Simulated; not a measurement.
# Ru/BeO/Re, plane by plane

A film of BeO between Ru and Re, with empty space beyond the electrodes. The atoms were relaxed with PBE.

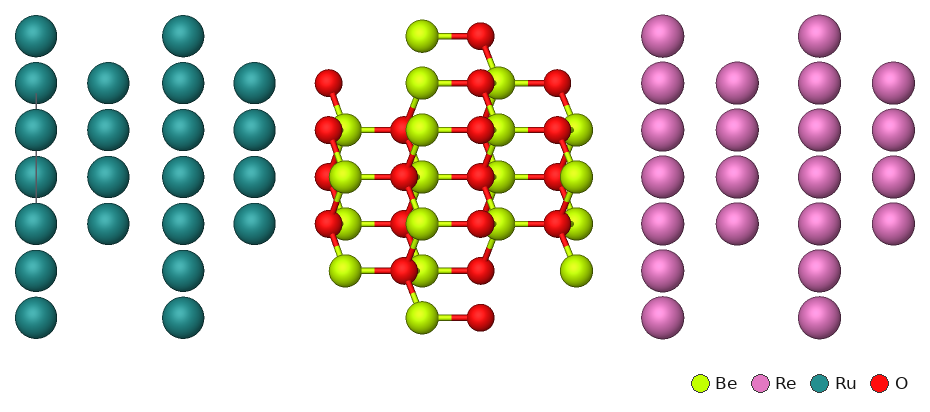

BeO has the zinc-blende structure here. Left to right the picture shows four planes of Ru, eight planes that each hold Be or O, and four planes of Re. From its first to its last plane the BeO film measures 7.16 Å. Next to it the electrodes' nearest planes stand 2.14 Å away on the left and 2.49 Å on the right. To share one net in the plane, the materials are stretched (+) or compressed (−) along the interface: Ru by −0.3 %, BeO by +0.4 % and Re by −2.1 %.

```
plane  atoms  distance to the next (Å)
    1   1 Ru                      2.09
    2   1 Ru                      2.16
    3   1 Ru                      2.06
    4   1 Ru                      2.14
    5    1 O                      0.48
    6   1 Be                      1.70
    7    1 O                      0.52
    8   1 Be                      1.69
    9    1 O                      0.52
   10   1 Be                      1.69
   11    1 O                      0.55
   12   1 Be                      2.49
   13   1 Re                      2.15
   14   1 Re                      2.38
   15   1 Re                      2.13
   16   1 Re
```

Run time: 53 s on 4 threads of Arm Neoverse V2, shared host (relaxation of atoms, PBE, BeReRuO, 16 atoms, k-mesh 12×12×1, cutoff 420 eV).
